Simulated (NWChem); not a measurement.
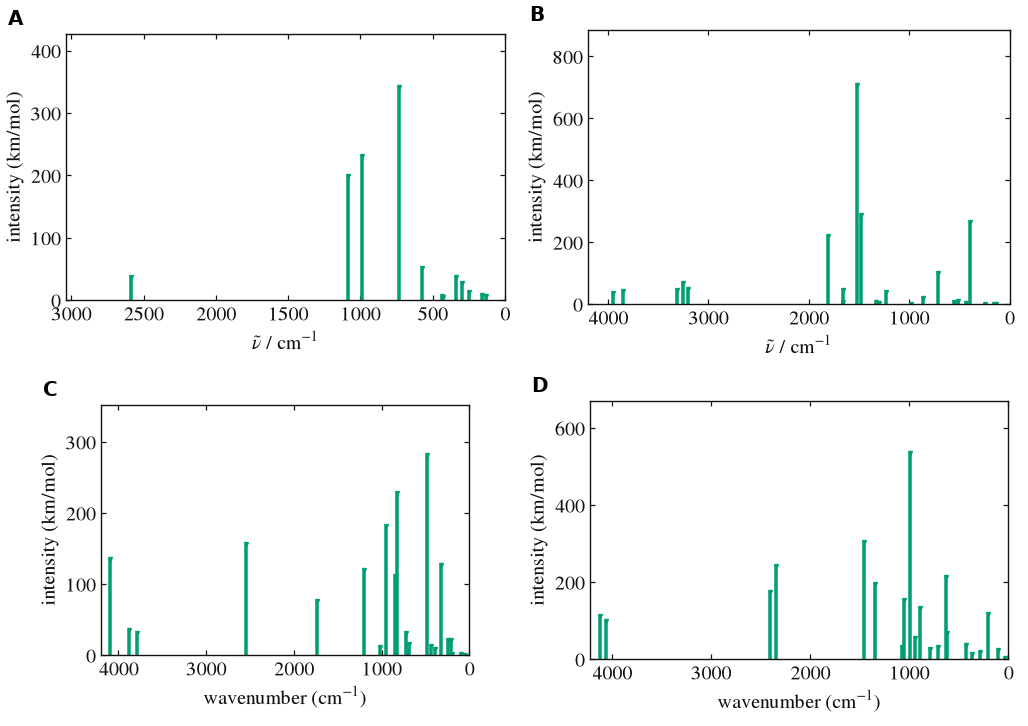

Unscaled harmonic wavenumbers and double-harmonic intensities, HF/6-31G(d) with NWChem 7.3.0, at a geometry relaxed at this level, isolated molecule. Modes within 2 cm⁻¹ of each other count as one line, with their intensities summed.

Assign the panels.
1. AlPNH₄OF (trivalent P–OH tautomer), SMILES [NH2][Al]([F])[PH]O, singlet
2. CH₅BFNO, SMILES COB(N)F
3. CClF₂NSi, SMILES N#C[Si](F)(F)Cl
4. BSiH₄O₂F, SMILES O[SiH2]B(O)F

A: 3 (most intense lines at 730.2, 989.6 and 1084.9 cm⁻¹)
B: 2 (most intense lines at 1524.1, 1482.0 and 392.9 cm⁻¹)
C: 1 (most intense lines at 481.1, 823.9 and 954.3 cm⁻¹)
D: 4 (most intense lines at 990.4, 1457.5 and 2346.4 cm⁻¹)

Limits of at least one run: Hartree-Fock puts harmonic wavenumbers well above measured bands, often by about a tenth and by far more where static correlation matters; double-zeta basis; one conformer of a flexible molecule.

Timing: 4 timed runs behind this (inputs of 6 to 10 atoms) took 2.3 to 8 min of wall time each, on one thread of various AMD EPYC and Intel Xeon processors. Launch command of the longest: `nwchem work.nw > work.out`. The hosts were shared, so the times are rough.
